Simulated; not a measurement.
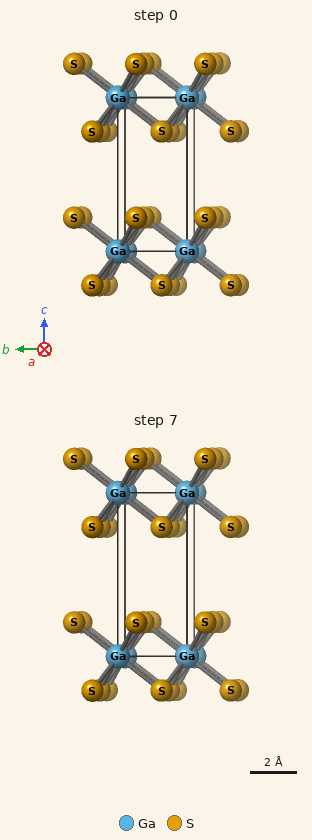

The structure of a crystal of GaS2 (a generated structure, set up in P-3m1) before (top) and after (bottom) a relaxation, at one scale.

A ball-and-stick model of the cell of the calculation, seen from a free direction.

All numbers below come from DFT PBE, scalar-relativistic, plane waves, PAW. (plane-wave cutoff 420 eV; k-point mesh 18 × 18 × 8; occupations gaussian; smearing width 0.1 eV; no spin polarisation; cell and atoms relaxed; force threshold 0.01 eV/Å; at most 80 steps)

Question: What changed between the two?

Answer: The largest moves relative to the cell, 0.083 Å, are those of S atoms. Ga stays in place. The drawn cell changes as follows: a = b 3.354 → 3.351 Å (−0.1 %), c 6.781 → 7.209 Å (+6.3 %); the volume changes by +6.1 %. Near-neighbour distances that change, for instance: Ga–S 2.444 → 2.449 Å. The space group stays P-3m1 (No. 164). The energy falls by 1.3 meV per atom in 6 accepted moves (7 points after the start). The largest force component goes from 0.083 to under 0.0001 eV/Å. Pressure: 0.45 GPa at the start and 0.01 GPa at the end. At 1 point the geometry stayed and the basis and grid were re-selected for the new cell (energy shift of 0.3 meV per atom at most each time). The run took 97 s on 1 thread of Intel(R) Xeon(R) Platinum 8488C (Sapphire Rapids) (shared host), peak memory 0.59 GiB.

Limits of the set-up: without a dispersion correction the spacing of layers or molecules that only dispersion holds together is unreliable.
